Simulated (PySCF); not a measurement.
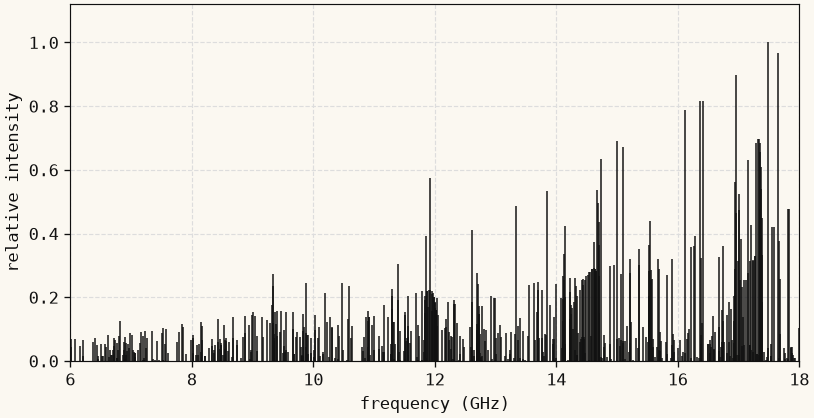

Simulated rotational absorption lines between 6 and 18 GHz at 10 K: rigid rotor with the equilibrium constants and dipole of one optimised conformer (PBE0-D3(BJ)/def2-SVP, PySCF 2.14.0), commonest isotopes; no centrifugal distortion, hyperfine structure, internal rotation or nuclear-spin weights; lines within 1 MHz of each other are summed.

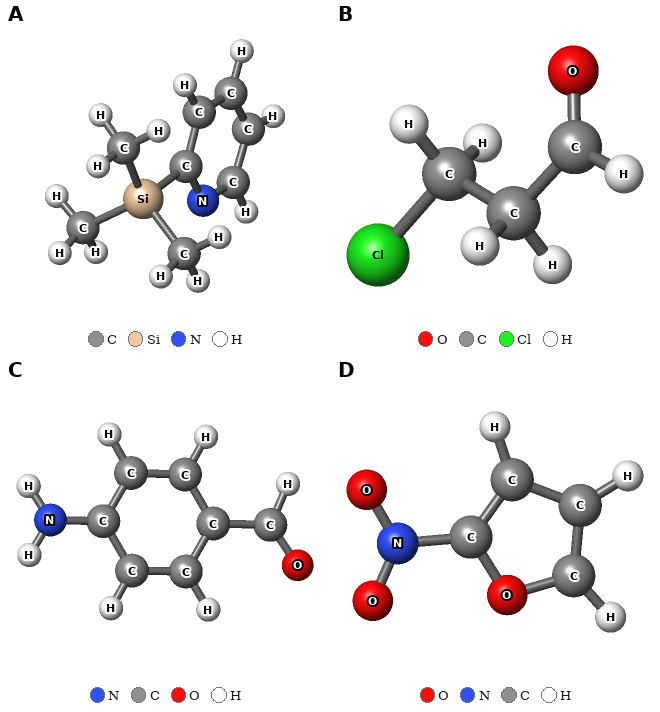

### Which molecule gives this spectrum? The candidates are drawn in the second picture.

Structure A, C₈H₁₃NSi, SMILES C[Si](C)(C)c1ccccn1. Rotational constants A, B, C = 2.043, 0.7467, 0.6624 GHz, |μa|, |μb|, |μc| = 0.89, 1.47, 0.00 D.

Note: coarse grid, loose stop and no frequency check, small forces are noise and the end may be a saddle.

Cost: 4 timed runs behind this (PBE0-D3(BJ)/def2-SVP geometry optimisation; inputs of 10 to 23 atoms) took 48 s to 4.6 min of wall time each, on one thread of various AMD EPYC and Intel Xeon processors. The hosts were shared, so the times are rough.
